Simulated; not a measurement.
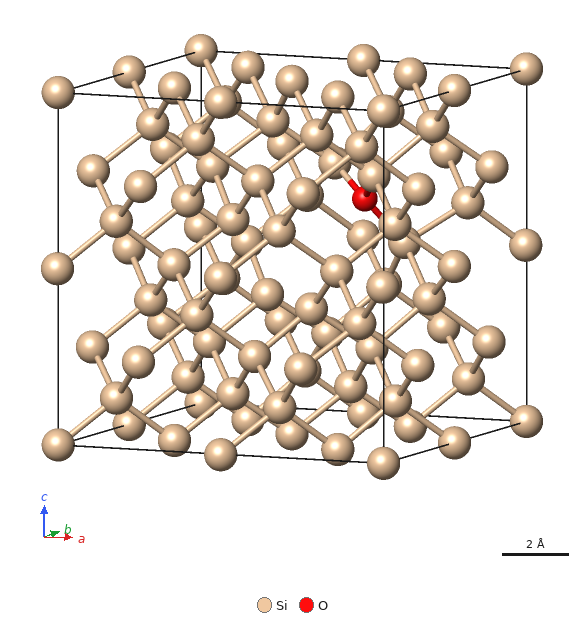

Figure 1. The starting structure (ball-and-stick view of the cell of the calculation, seen slightly off an axis). An atom can appear more than once, as a periodic image. Near neighbours in the periodic cell (some may lie outside the picture): Si has 4 Si at 2.33 to 2.40 Å; Si has 1 O at 1.92 Å and 3 Si at 2.36 to 2.39 Å; Si has 3 Si at 2.33 to 2.37 Å; O has 3 Si at 1.92 Å.

## Nudged elastic band of Si₆₂O (charge +1) (part 1 of 4)

The run: nudged elastic band of Si₆₂O (defect cell, 63 atoms in the cell, total charge +1). Method and program: DFT, PBEsol, PAW, plane waves.

The run did not end well.

**What the program printed**
```
Pseudopotentials: kind: paw
Functional definition: PBEsol
  exchange = pbesol_x
  correlation = pbesol_c
parallel-image band execution: 3 concurrent image workers
NEB image 0
Crystal: 63 atoms, lattice volume = 1282.799 Å³
Basis set: ecut = 420 eV, 25173 PW (Γ), exchange–correlation on 150×150×150 points (8 copies of the dense FFT grid, shifted against one another)
Bands: 191, of which v1, the nominal top of the filled ones, is band 127 counted from 1 (126 counted from 0)
Symmetry: 1 space group operations
k-points: 1
Non-local potential: Si, projectors of the file, l = 0: 2, l = 1: 2, l = 2: 2
Non-local potential: O, projectors of the file, l = 0: 2, l = 1: 2, l = 2: 1
PAW form: soft (Blöchl's): semilocal exchange-correlation on the pseudo side does not see the compensation charge
PAW frozen core: Si, regenerated for the run's functional, and the local potential with it (the file was generated under x = pbe(κ = 0.804, μ = 0.2195149727645171), c = pbe(β = 0.06672455060314922))
PAW frozen core: O, regenerated for the run's functional, and the local potential with it (the file was generated under x = pbe(κ = 0.804, μ = 0.2195149727645171), c = pbe(β = 0.06672455060314922))
PAW one-centre angular grid: Si, 110 points (default); XC on 64 Gauss nodes
PAW one-centre angular grid: O, 110 points (default); XC on 64 Gauss nodes
Initial density: superposition of atomic densities (chi_scale 0.1, normalization cell, long waves kept (reshape's long-wave potential 0.64 eV rms))
Starting moments: Σ|m| = 1.001 μB on 7 of 63 sites
Initial wavefunctions: pseudopotential atomic-orbital guess
Functional: x = pbesol(κ = 0.804, μ = 0.12345679012345678), c = pbesol(β = 0.046)
SCF iter   1: F=—  HF=-39115.676538 eV  |F-HF|=—  |Δ(HF+E_count)|=         —  Δρ=3.75e-2 (↑3.75e-2 ↓3.57e-2)  dr2=1.69e2  dr2_m=2.63e-2  M=1.296 μB ∫|m|=1.312 μB  β_m=0.30  ethr=3.10e-3  ⟨swp⟩=6.0  Hψ=1800  notcnv=0  defer=87
preconditioner: auto → Kerker (q_TF=auto, 2.082 Å⁻¹)  [metal: Δε(μ)=0.025 eV  Ē_g=7.901 eV  σ=0.010 eV  W_gap=0.50  n_scr=178 (ndim 8)  ℏωp=16.5 eV  f_vac=0.000  D(μ)=104.63/eV (n_scr^D=1236)]
spin=Collinear: Kerker preconditioning applied to the charge; magnetization (m = ρ↑ − ρ↓) channel mixes plain (no charge-response kernel on spin).
SCF iter   2: F=—  HF=-39104.626774 eV  |F-HF|=—  |Δ(HF+E_count)|=    1.10e1  Δρ=1.98e-2 (↑1.95e-2 ↓1.98e-2)  dr2=3.83e1  dr2_m=1.65e-2  M=0.992 μB ∫|m|=1.035 μB  β_m=0.30  ethr=3.10e-3  ⟨swp⟩=4.0  Hψ=976  notcnv=0  defer=112
SCF iter   3: F=—  HF=-39100.650890 eV  |F-HF|=—  |Δ(HF+E_count)|=    3.98e0  Δρ=1.30e-2 (↑1.30e-2 ↓1.29e-2)  dr2=2.31e1  dr2_m=1.04e-2  M=0.999 μB ∫|m|=1.048 μB  β_m=0.30  ethr=3.10e-3  ⟨swp⟩=2.5  Hψ=705  notcnv=0  defer=112
SCF iter   4: F=—  HF=-39096.316713 eV  |F-HF|=—  |Δ(HF+E_count)|=    4.33e0  Δρ=5.38e-3 (↑5.38e-3 ↓4.97e-3)  dr2=3.00e0  dr2_m=1.03e-2  M=0.738 μB ∫|m|=0.831 μB  β_m=0.30  ethr=3.10e-3  ⟨swp⟩=4.0  Hψ=563  notcnv=0  defer=112
SCF iter   5: F=—  HF=-39096.102438 eV  |F-HF|=—  |Δ(HF+E_count)|=   2.14e-1  Δρ=3.67e-3 (↑3.67e-3 ↓3.40e-3)  dr2=1.63e0  dr2_m=7.18e-3  M=0.880 μB ∫|m|=0.962 μB  β_m=0.30  ethr=1.18e-3  ⟨swp⟩=1.0  Hψ=440  notcnv=0  defer=112
SCF iter   6: F=—  HF=-39095.918647 eV  |F-HF|=—  |Δ(HF+E_count)|=   1.84e-1  Δρ=2.48e-3 (↑2.43e-3 ↓2.48e-3)  dr2=3.29e-1  dr2_m=5.08e-3  M=0.952 μB ∫|m|=1.039 μB  β_m=0.30  ethr=6.44e-4  ⟨swp⟩=3.5  Hψ=558  notcnv=0  defer=112
SCF iter   7: F=—  HF=-39095.869377 eV  |F-HF|=—  |Δ(HF+E_count)|=   4.93e-2  Δρ=9.99e-4 (↑9.07e-4 ↓9.99e-4)  dr2=6.50e-2  dr2_m=3.27e-3  M=0.982 μB ∫|m|=1.072 μB  β_m=0.30  ethr=1.30e-4  ⟨swp⟩=2.0  Hψ=710  notcnv=0  defer=112
SCF iter   8: F=—  HF=-39095.868827 eV  |F-HF|=—  |Δ(HF+E_count)|=   5.50e-4  Δρ=7.70e-4 (↑7.05e-4 ↓7.70e-4)  dr2=4.14e-2  dr2_m=2.00e-3  M=0.992 μB ∫|m|=1.085 μB  β_m=0.30  ethr=2.57e-5  ⟨swp⟩=2.0  Hψ=279  notcnv=0  defer=112
Mixer restart at iter 8: flushing history
spin-set hold released at iteration 8 (site moments contracting): the magnetisation degrees of freedom join the quasi-Newton model from the next iteration; the mixer history was flushed
SCF iter   9: F=—  HF=-39095.868790 eV  |F-HF|=—  |Δ(HF+E_count)|=   3.67e-5  Δρ=5.19e-4 (↑4.54e-4 ↓5.19e-4)  dr2=2.56e-2  dr2_m=1.23e-3  M=0.996 μB ∫|m|=1.094 μB  β_m=0.58  ethr=1.64e-5  ⟨swp⟩=2.5  Hψ=466  notcnv=0  defer=112
preconditioner: auto → Resta (q_TF=auto, 2.082 Å⁻¹)  ε∞=5.4  [insulator: Δε(μ)=0.123 eV  Ē_g=7.811 eV  σ=0.010 eV  W_gap=1.00  n_scr=178 (ndim 8)  ℏωp=16.4 eV  f_vac=0.000  D(μ)=0.43/eV (n_scr^D=0)  ε∞_Penn≈5.4]
spin=Collinear: Resta preconditioning applied to the charge; magnetization (m = ρ↑ − ρ↓) channel mixes plain (no charge-response kernel on spin).
SCF iter  10: F=—  HF=-39095.871374 eV  |F-HF|=—  |Δ(HF+E_count)|=   2.58e-3  Δρ=2.36e-4 (↑2.36e-4 ↓2.23e-4)  dr2=4.60e-3  dr2_m=1.25e-4  M=0.999 μB ∫|m|=1.112 μB  β_m=0.62  ethr=1.01e-5  ⟨swp⟩=4.0  Hψ=521  notcnv=0  defer=112
SCF iter  11: F=—  HF=-39095.871098 eV  |F-HF|=—  |Δ(HF+E_count)|=   2.76e-4  Δρ=7.84e-5 (↑6.54e-5 ↓7.84e-5)  dr2=7.82e-4  dr2_m=8.62e-6  M=1.000 μB ∫|m|=1.119 μB  β_m=0.80  ethr=1.82e-6  ⟨swp⟩=2.5  Hψ=535  notcnv=0  defer=112
SCF iter  12: F=—  HF=-39095.876136 eV  |F-HF|=—  |Δ(HF+E_count)|=   5.04e-3  Δρ=3.09e-5 (↑3.09e-5 ↓2.91e-5)  dr2=6.50e-5  dr2_m=4.29e-6  M=1.000 μB ∫|m|=1.118 μB  β_m=0.86  ethr=3.09e-7  ⟨swp⟩=2.0  Hψ=523  notcnv=0  defer=112
SCF iter  13: F=—  HF=-39095.875004 eV  |F-HF|=—  |Δ(HF+E_count)|=   1.13e-3  Δρ=1.18e-5 (↑6.84e-6 ↓1.18e-5)  dr2=8.30e-6  dr2_m=5.08e-7  M=1.000 μB ∫|m|=1.117 μB  β_m=0.90  ethr=2.57e-8  ⟨swp⟩=2.0  Hψ=636  notcnv=0  defer=112
SCF iter  14: F=—  HF=-39095.875007 eV  |F-HF|=—  |Δ(HF+E_count)|=   2.45e-6  Δρ=3.23e-6 (↑3.23e-6 ↓2.63e-6)  dr2=8.97e-7  dr2_m=4.83e-8  M=1.000 μB ∫|m|=1.116 μB  β_m=0.95  ethr=3.28e-9  ⟨swp⟩=2.0  Hψ=492  notcnv=0  defer=112
iter 15 did not close the SCF: its close was put off for a magnetic moment that had not settled (scf_convergence_deferred on its scf_iter line)
SCF iter  15: F=-39095.875007 eV  HF=-39095.875007 eV  |F-HF|=4.29e-8  |Δ(HF+E_count)|=   2.77e-7  Δρ=1.03e-6 (↑1.03e-6 ↓7.37e-7)  dr2=9.03e-8  dr2_m=2.63e-9  M=1.000 μB ∫|m|=1.116 μB  β_m=0.92  ethr=3.95e-11  ⟨swp⟩=3.0  Hψ=1338  notcnv=0
SCF iter  16: F=-39095.875007 eV  HF=-39095.875007 eV  |F-HF|=8.22e-10  |Δ(HF+E_count)|=   1.45e-8  Δρ=2.36e-7 (↑1.92e-7 ↓2.36e-7)  dr2=2.82e-9  dr2_m=1.66e-10  M=1.000 μB ∫|m|=1.116 μB  ethr=3.57e-11  ⟨swp⟩=2.0  Hψ=1014  notcnv=0
SCF 1 converged in 16 iterations: F = -39095.875007 eV  dr2 = 2.82e-9
  greatest PAW one-centre occupation: 0.884 electrons in one spin orbital (limit 2), on the O atom at site 62 (counted from 0), in its partial waves of l = 0
NSCF: frozen V_eff on 1 k-points
NEB image 6
SCF iter   1: F=—  HF=-39118.348206 eV  |F-HF|=—  |Δ(HF+E_count)|=         —  Δρ=4.78e-2 (↑4.78e-2 ↓4.60e-2)  dr2=3.28e2  dr2_m=2.44e-2  M=0.988 μB ∫|m|=1.179 μB  β_m=0.30  ethr=3.10e-3  ⟨swp⟩=6.0  Hψ=1774  notcnv=0  defer=68
preconditioner: auto → Kerker (q_TF=auto, 2.082 Å⁻¹)  [metal: Δε(μ)=0.003 eV  Ē_g=7.892 eV  σ=0.010 eV  W_gap=0.07  n_scr=178 (ndim 8)  ℏωp=16.5 eV  f_vac=0.000  D(μ)=50.87/eV (n_scr^D=436)]
spin=Collinear: Kerker preconditioning applied to the charge; magnetization (m = ρ↑ − ρ↓) channel mixes plain (no charge-response kernel on spin).
preconditioner: auto → Resta (q_TF=auto, 2.082 Å⁻¹)  ε∞=5.4  [insulator: Δε(μ)=0.038 eV  Ē_g=7.861 eV  σ=0.010 eV  W_gap=0.74  n_scr=178 (ndim 8)  ℏωp=16.4 eV  f_vac=0.000  D(μ)=22.28/eV (n_scr^D=122)  ε∞_Penn≈5.4]
spin=Collinear: Resta preconditioning applied to the charge; magnetization (m = ρ↑ − ρ↓) channel mixes plain (no charge-response kernel on spin).
Mixer restart at iter 11: flushing history
spin-set hold released at iteration 11 (site moments contracting): the magnetisation degrees of freedom join the quasi-Newton model from the next iteration; the mixer history was flushed
NSCF: frozen V_eff on 1 k-points
NEB end point (image 0): max|allowed force component| = 2.983e-2 eV/Å (the criterion of neb.relax_end_points is 1.200e-2)
NEB end point (image 6): max|allowed force component| = 1.506e0 eV/Å (the criterion of neb.relax_end_points is 1.200e-2)
NEB image 0, for its relaxation
Initial density: handed on by an earlier stage of this run
Starting moments: Σ|m| = 1.001 μB on 7 of 63 sites; this step starts from the density that it was given
Initial wavefunctions: those handed on with the density
preconditioner: auto → Resta (q_TF=auto, 2.082 Å⁻¹)  ε∞=5.5  [insulator: Δε(μ)=0.166 eV  Ē_g=7.752 eV  σ=0.010 eV  W_gap=1.00  n_scr=178 (ndim 8)  ℏωp=16.4 eV  f_vac=0.000  D(μ)=0.05/eV (n_scr^D=0)  ε∞_Penn≈5.5]
spin=Collinear: Resta preconditioning applied to the charge; magnetization (m = ρ↑ − ρ↓) channel mixes plain (no charge-response kernel on spin).
NEB image 0, for its relaxation
preconditioner: auto → Resta (q_TF=auto, 2.082 Å⁻¹)  ε∞=5.5  [insulator: Δε(μ)=0.166 eV  Ē_g=7.753 eV  σ=0.010 eV  W_gap=1.00  n_scr=178 (ndim 8)  ℏωp=16.4 eV  f_vac=0.000  D(μ)=0.05/eV (n_scr^D=0)  ε∞_Penn≈5.5]
spin=Collinear: Resta preconditioning applied to the charge; magnetization (m = ρ↑ − ρ↓) channel mixes plain (no charge-response kernel on spin).
NEB image 0, for its relaxation
spin=Collinear: Resta preconditioning applied to the charge; magnetization (m = ρ↑ − ρ↓) channel mixes plain (no charge-response kernel on spin).
NEB image 0
spin=Collinear: Resta preconditioning applied to the charge; magnetization (m = ρ↑ − ρ↓) channel mixes plain (no charge-response kernel on spin).
NSCF: frozen V_eff on 1 k-points
NEB end point (image 0): relaxed in 13 SCF iterations, 0.001233 eV lower, largest move of an atom 0.009 Å; moment 1.000 (absolute 1.119) to 1.000 (absolute 1.119) μB; not tested for a saddle point
NEB image 6, for its relaxation
preconditioner: auto → Resta (q_TF=auto, 2.082 Å⁻¹)  ε∞=5.6  [insulator: Δε(μ)=0.084 eV  Ē_g=7.679 eV  σ=0.010 eV  W_gap=0.97  n_scr=178 (ndim 8)  ℏωp=16.4 eV  f_vac=0.000  D(μ)=4.25/eV (n_scr^D=6)  ε∞_Penn≈5.6]
spin=Collinear: Resta preconditioning applied to the charge; magnetization (m = ρ↑ − ρ↓) channel mixes plain (no charge-response kernel on spin).
NEB image 6, for its relaxation
preconditioner: auto → Resta (q_TF=auto, 2.082 Å⁻¹)  ε∞=5.6  [insulator: Δε(μ)=0.069 eV  Ē_g=7.698 eV  σ=0.010 eV  W_gap=0.93  n_scr=178 (ndim 8)  ℏωp=16.4 eV  f_vac=0.000  D(μ)=8.82/eV (n_scr^D=26)  ε∞_Penn≈5.6]
spin=Collinear: Resta preconditioning applied to the charge; magnetization (m = ρ↑ − ρ↓) channel mixes plain (no charge-response kernel on spin).
NEB image 6, for its relaxation
preconditioner: auto → Resta (q_TF=auto, 2.082 Å⁻¹)  ε∞=5.5  [insulator: Δε(μ)=0.165 eV  Ē_g=7.723 eV  σ=0.010 eV  W_gap=1.00  n_scr=178 (ndim 8)  ℏωp=16.4 eV  f_vac=0.000  D(μ)=0.09/eV (n_scr^D=0)  ε∞_Penn≈5.5]
spin=Collinear: Resta preconditioning applied to the charge; magnetization (m = ρ↑ − ρ↓) channel mixes plain (no charge-response kernel on spin).
NEB image 6, for its relaxation
preconditioner: auto → Resta (q_TF=auto, 2.082 Å⁻¹)  ε∞=5.5  [insulator: Δε(μ)=0.170 eV  Ē_g=7.747 eV  σ=0.010 eV  W_gap=1.00  n_scr=178 (ndim 8)  ℏωp=16.4 eV  f_vac=0.000  D(μ)=0.04/eV (n_scr^D=0)  ε∞_Penn≈5.5]
spin=Collinear: Resta preconditioning applied to the charge; magnetization (m = ρ↑ − ρ↓) channel mixes plain (no charge-response kernel on spin).
NEB image 6, for its relaxation
preconditioner: auto → Resta (q_TF=auto, 2.082 Å⁻¹)  ε∞=5.5  [insulator: Δε(μ)=0.166 eV  Ē_g=7.750 eV  σ=0.010 eV  W_gap=1.00  n_scr=178 (ndim 8)  ℏωp=16.4 eV  f_vac=0.000  D(μ)=0.05/eV (n_scr^D=0)  ε∞_Penn≈5.5]
spin=Collinear: Resta preconditioning applied to the charge; magnetization (m = ρ↑ − ρ↓) channel mixes plain (no charge-response kernel on spin).
NEB image 6, for its relaxation
spin=Collinear: Resta preconditioning applied to the charge; magnetization (m = ρ↑ − ρ↓) channel mixes plain (no charge-response kernel on spin).
NEB image 6, for its relaxation
spin=Collinear: Resta preconditioning applied to the charge; magnetization (m = ρ↑ − ρ↓) channel mixes plain (no charge-response kernel on spin).
NEB image 6, for its relaxation
spin=Collinear: Resta preconditioning applied to the charge; magnetization (m = ρ↑ − ρ↓) channel mixes plain (no charge-response kernel on spin).
NEB image 6
spin=Collinear: Resta preconditioning applied to the charge; magnetization (m = ρ↑ − ρ↓) channel mixes plain (no charge-response kernel on spin).
NSCF: frozen V_eff on 1 k-points
NEB end point (image 6): relaxed in 56 SCF iterations, 1.839049 eV lower, largest move of an atom 0.578 Å; moment 0.993 (absolute 1.098) to 0.999 (absolute 1.119) μB; not tested for a saddle point
NEB image 1
preconditioner: auto → Resta (q_TF=auto, 2.082 Å⁻¹)  ε∞=5.4  [insulator: Δε(μ)=0.078 eV  Ē_g=7.898 eV  σ=0.010 eV  W_gap=0.66  n_scr=178 (ndim 8)  ℏωp=16.5 eV  f_vac=0.000  D(μ)=72.42/eV (n_scr^D=738)  ε∞_Penn≈5.4]
spin=Collinear: Resta preconditioning applied to the charge; magnetization (m = ρ↑ − ρ↓) channel mixes plain (no charge-response kernel on spin).
Mixer restart at iter 7: flushing history
spin-set hold released at iteration 7 (site moments contracting): the magnetisation degrees of freedom join the quasi-Newton model from the next iteration; the mixer history was flushed
NEB image 2
preconditioner: auto → Resta (q_TF=auto, 2.082 Å⁻¹)  ε∞=5.4  [insulator: Δε(μ)=0.224 eV  Ē_g=7.896 eV  σ=0.010 eV  W_gap=0.69  n_scr=178 (ndim 8)  ℏωp=16.5 eV  f_vac=0.000  D(μ)=79.82/eV (n_scr^D=798)  ε∞_Penn≈5.4]
spin=Collinear: Resta preconditioning applied to the charge; magnetization (m = ρ↑ − ρ↓) channel mixes plain (no charge-response kernel on spin).
Mixer restart at iter 13: flushing history
spin-set hold released at iteration 13 (site moments contracting): the magnetisation degrees of freedom join the quasi-Newton model from the next iteration; the mixer history was flushed
NEB image 3
preconditioner: auto → Resta (q_TF=auto, 2.082 Å⁻¹)  ε∞=5.4  [insulator: Δε(μ)=0.291 eV  Ē_g=7.906 eV  σ=0.010 eV  W_gap=0.74  n_scr=178 (ndim 8)  ℏωp=16.5 eV  f_vac=0.000  D(μ)=81.71/eV (n_scr^D=846)  ε∞_Penn≈5.4]
spin=Collinear: Resta preconditioning applied to the charge; magnetization (m = ρ↑ − ρ↓) channel mixes plain (no charge-response kernel on spin).
Mixer restart at iter 14: flushing history
spin-set hold released at iteration 14 (site moments contracting): the magnetisation degrees of freedom join the quasi-Newton model from the next iteration; the mixer history was flushed
NEB image 4
preconditioner: auto → Resta (q_TF=auto, 2.082 Å⁻¹)  ε∞=5.4  [insulator: Δε(μ)=0.224 eV  Ē_g=7.896 eV  σ=0.010 eV  W_gap=0.69  n_scr=178 (ndim 8)  ℏωp=16.5 eV  f_vac=0.000  D(μ)=79.86/eV (n_scr^D=798)  ε∞_Penn≈5.4]
spin=Collinear: Resta preconditioning applied to the charge; magnetization (m = ρ↑ − ρ↓) channel mixes plain (no charge-response kernel on spin).
Mixer restart at iter 13: flushing history
spin-set hold released at iteration 13 (site moments contracting): the magnetisation degrees of freedom join the quasi-Newton model from the next iteration; the mixer history was flushed
NEB image 5
preconditioner: auto → Resta (q_TF=auto, 2.082 Å⁻¹)  ε∞=5.4  [insulator: Δε(μ)=0.078 eV  Ē_g=7.901 eV  σ=0.010 eV  W_gap=0.66  n_scr=178 (ndim 8)  ℏωp=16.5 eV  f_vac=0.000  D(μ)=72.44/eV (n_scr^D=738)  ε∞_Penn≈5.4]
spin=Collinear: Resta preconditioning applied to the charge; magnetization (m = ρ↑ − ρ↓) channel mixes plain (no charge-response kernel on spin).
Mixer restart at iter 7: flushing history
spin-set hold released at iteration 7 (site moments contracting): the magnetisation degrees of freedom join the quasi-Newton model from the next iteration; the mixer history was flushed
NEB iter   1: max|band force component| = 8.928e-1 eV/Å  barrier→ = 3.9840 eV  barrier← = 3.9840 eV  Δτ_max = 0.1654 Å  (129 SCF iters)
  M     (μB):  +0.9995  +0.9998  +1.0000  +1.0000  +1.0000  +0.9998  +0.9995
  M_abs (μB):   1.1186   1.1141   1.1494   1.2593   1.1497   1.1141   1.1187
NEB image 1
preconditioner: auto → Resta (q_TF=auto, 2.082 Å⁻¹)  ε∞=5.5  [insulator: Δε(μ)=0.175 eV  Ē_g=7.716 eV  σ=0.010 eV  W_gap=1.00  n_scr=178 (ndim 8)  ℏωp=16.4 eV  f_vac=0.000  D(μ)=0.03/eV (n_scr^D=0)  ε∞_Penn≈5.5]
spin=Collinear: Resta preconditioning applied to the charge; magnetization (m = ρ↑ − ρ↓) channel mixes plain (no charge-response kernel on spin).
NEB image 2
preconditioner: auto → Resta (q_TF=auto, 2.082 Å⁻¹)  ε∞=5.6  [insulator: Δε(μ)=0.246 eV  Ē_g=7.656 eV  σ=0.010 eV  W_gap=1.00  n_scr=178 (ndim 8)  ℏωp=16.4 eV  f_vac=0.000  D(μ)=0.00/eV (n_scr^D=0)  ε∞_Penn≈5.6]
spin=Collinear: Resta preconditioning applied to the charge; magnetization (m = ρ↑ − ρ↓) channel mixes plain (no charge-response kernel on spin).
NEB image 3
preconditioner: auto → Resta (q_TF=auto, 2.082 Å⁻¹)  ε∞=5.6  [insulator: Δε(μ)=0.425 eV  Ē_g=7.669 eV  σ=0.010 eV  W_gap=1.00  n_scr=178 (ndim 8)  ℏωp=16.5 eV  f_vac=0.000  D(μ)=0.00/eV (n_scr^D=0)  ε∞_Penn≈5.6]
spin=Collinear: Resta preconditioning applied to the charge; magnetization (m = ρ↑ − ρ↓) channel mixes plain (no charge-response kernel on spin).
NEB image 4
preconditioner: auto → Resta (q_TF=auto, 2.082 Å⁻¹)  ε∞=5.6  [insulator: Δε(μ)=0.247 eV  Ē_g=7.657 eV  σ=0.010 eV  W_gap=1.00  n_scr=178 (ndim 8)  ℏωp=16.4 eV  f_vac=0.000  D(μ)=0.00/eV (n_scr^D=0)  ε∞_Penn≈5.6]
spin=Collinear: Resta preconditioning applied to the charge; magnetization (m = ρ↑ − ρ↓) channel mixes plain (no charge-response kernel on spin).
NEB image 5
spin=Collinear: Resta preconditioning applied to the charge; magnetization (m = ρ↑ − ρ↓) channel mixes plain (no charge-response kernel on spin).
NEB iter   2: max|band force component| = 4.814e-1 eV/Å  barrier→ = 3.6324 eV  barrier← = 3.6324 eV  CI = image 3  Δτ_max = 0.1445 Å  (48 SCF iters)
[... from here on the SCF iterations and repeated set-up lines of each step are left out, up to the last step ...]
NEB image 1
NEB image 2
NEB image 3
NEB image 4
NEB image 5
NEB iter   3: max|band force component| = 4.689e-1 eV/Å  barrier→ = 3.5342 eV  barrier← = 3.5342 eV  CI = image 3  Δτ_max = 0.1996 Å  (51 SCF iters)
NEB image 1
NEB image 2
NEB image 3
NEB image 4
NEB image 5
NEB iter   4: max|band force component| = 8.435e-1 eV/Å  barrier→ = 3.3533 eV  barrier← = 3.3533 eV  CI = image 3  Δτ_max = 0.1003 Å  (48 SCF iters)
NEB image 1
NEB image 2
NEB image 3
NEB image 4
NEB image 5
NEB iter   5: max|band force component| = 8.123e-1 eV/Å  barrier→ = 3.2459 eV  barrier← = 3.2459 eV  CI = image 3  Δτ_max = 0.1003 Å  (46 SCF iters)
NEB image 1
NEB image 2
NEB image 3
NEB image 4
NEB image 5
```

Time and hardware: the PBEsol path search behind this (63 atoms in its input) lasted 8.6 min of wall time on one NVIDIA H100 GPU, with 4 threads of AMD EPYC 7R13. Command: `dft run in.yaml --threads 4 --pin off --max-ram 61750MiB --runs-dir r --events-out ev --progress --plain --backend cuda --devices 0, --max-vram 37GiB`. The host was shared with other jobs. The program was a development build.
